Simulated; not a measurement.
# C2H9FSi2: single-point calculation

C2H9FSi2, SMILES C[SiH2][SiH2]CF, set up with UKS CCSD(T)/def2-SVP.

The geometry comes from this level: PBE0-D4/def2-TZVP.

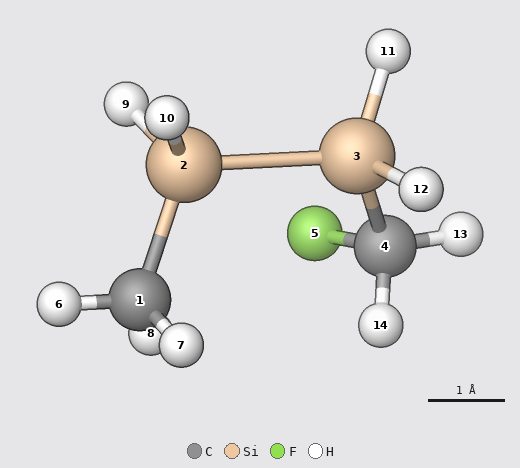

The structure as given in the input (ball-and-stick view, seen at a tilt; atoms are numbered from 1 in the order of the input).

The input:
```yaml
crystal:
  periodic: [false, false, false]
  atoms:
    - {symbol: C, position_ang: [-1.421426, 1.281697, 0.768175]}
    - {symbol: Si, position_ang: [0.348308, 0.812056, 1.180055]}
    - {symbol: Si, position_ang: [0.959914, -1.148514, 0.052843]}
    - {symbol: C, position_ang: [0.310356, -1.063517, -1.735000]}
    - {symbol: F, position_ang: [0.628265, 0.167865, -2.305664]}
    - {symbol: H, position_ang: [-1.712733, 2.192663, 1.295558]}
    - {symbol: H, position_ang: [-2.115607, 0.487860, 1.052774]}
    - {symbol: H, position_ang: [-1.524555, 1.460949, -0.304372]}
    - {symbol: H, position_ang: [1.278625, 1.905677, 0.785981]}
    - {symbol: H, position_ang: [0.505304, 0.595292, 2.646752]}
    - {symbol: H, position_ang: [2.435908, -1.343762, 0.044454]}
    - {symbol: H, position_ang: [0.336171, -2.355619, 0.669505]}
    - {symbol: H, position_ang: [0.737623, -1.848645, -2.366675]}
    - {symbol: H, position_ang: [-0.779254, -1.173403, -1.755486]}
basis:
  gaussian: {orbitals: def2-SVP, nuclear_model: gaussian, point_charges: [{charge: 1.00, position_ang: [6.565, 0.784, -0.611]}]}
magnetization: {spin_polarized: true, initial_magnetization: 0}
hamiltonian: {xc: {name: CCSD(T)}}
output: {forces: true}
```

Run as:
```bash
dft run in.yaml --threads 4 --pin off --events-out ev --progress --plain --max-ram 10444MiB
```

Output:
```
Error: YAML parse error: error: line 21 column 19: hamiltonian.xc: no functional is named "CCSD(T)"; the names, which are not case-sensitive, are SVWN5, SPW92, PBE, PBE0, PBEsol, revPBE, revPBE0, RPBE, rPW86-PBE, HSE06, wPBEh, LC-wPBE, HISS, HF, BLYP, B3LYP, B3LYP5, BHLYP, CAM-B3LYP, r2SCAN, r2SCANh, r2SCAN0, r2SCAN50, B97, wB97, wB97X, wB97X-V, B97M-V, wB97M-V, B2PLYP, B2GP-PLYP, PBE0-DH, PBE-QIDH
  --> <input>:21:19
   |
19 |   gaussian: {orbitals: def2-SVP, nuclear_model: gaussian, point_charges: [{charge: …
20 | magnetization: {spin_polarized: true, initial_magnetization: 0}
21 | hamiltonian: {xc: {name: CCSD(T)}}
   |                   ^ hamiltonian.xc: no functional is named "CCSD(T)"; the names, which are not case-sensitive, are SVWN5, SPW92, PBE, PBE0, PBEsol, revPBE, revPBE0, RPBE, rPW86-PBE, HSE06, wPBEh, LC-wPBE, HISS, HF, BLYP, B3LYP, B3LYP5, BHLYP, CAM-B3LYP, r2SCAN, r2SCANh, r2SCAN0, r2SCAN50, B97, wB97, wB97X, wB97X-V, B97M-V, wB97M-V, B2PLYP, B2GP-PLYP, PBE0-DH, PBE-QIDH
22 | output: {forces: true}
   |
```

Outcome:

- outcome: refused by the program
- hardware: 4 threads of Arm Neoverse V1, 23 GiB of memory available, shared host

Diagnosis:

The input was spoiled on purpose: method. The program refused the input: “YAML parse error: error: line 21 column 19: hamiltonian.xc: no functional is named "CCSD(T)" …”

Timing: the run behind this (14 atoms in its input) lasted 0.05 s of wall time on 4 threads of Arm Neoverse V1. The machine was shared, so the time is rough. The program was a development build.
